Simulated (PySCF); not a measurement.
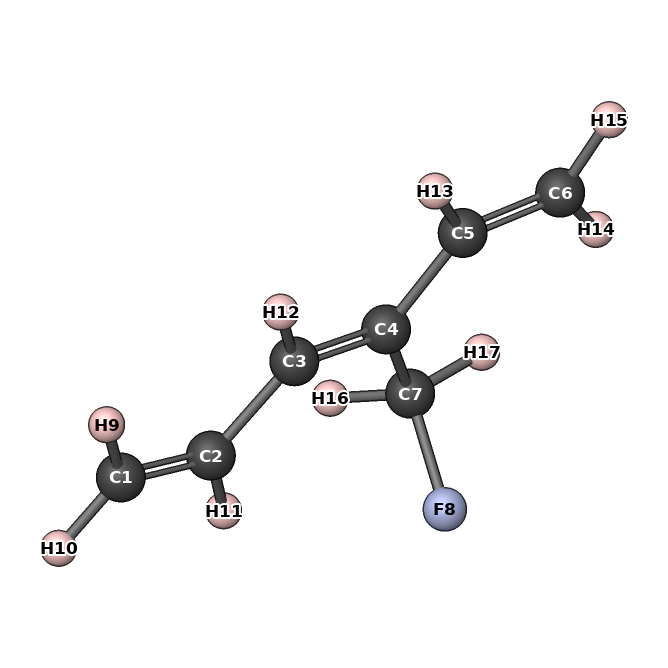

The questions are on isotropic NMR shieldings of the H atoms. Geometry: an image of a reaction path computed with GFN2-xTB, not a minimum. Properties computed with GIAO PBE0/pcSseg-1 NMR shielding, non-relativistic, gas phase (PySCF 2.14.0).

**Which H atom is the most shielded (lowest chemical shift)?**

H16 (26.37 ppm).

**Which H atom is the least shielded (highest chemical shift)?**

H11 (24.46 ppm).

**How wide is the range of H shifts?**

1.91 ppm.

List the isotropic NMR shieldings of the H atoms.

```csv
atom,σ (ppm)
H9,26.00
H10,25.98
H11,24.46
H12,25.26
H13,25.14
H14,25.97
H15,26.21
H16,26.37
H17,26.20
```

Time and hardware: the PBE0/pcSseg-1 NMR shielding run behind this (17 atoms in its input) took 21 s on one thread of Intel Xeon Platinum 8581C, with a peak memory of 0.86 GiB. The host was shared, so the time is rough.
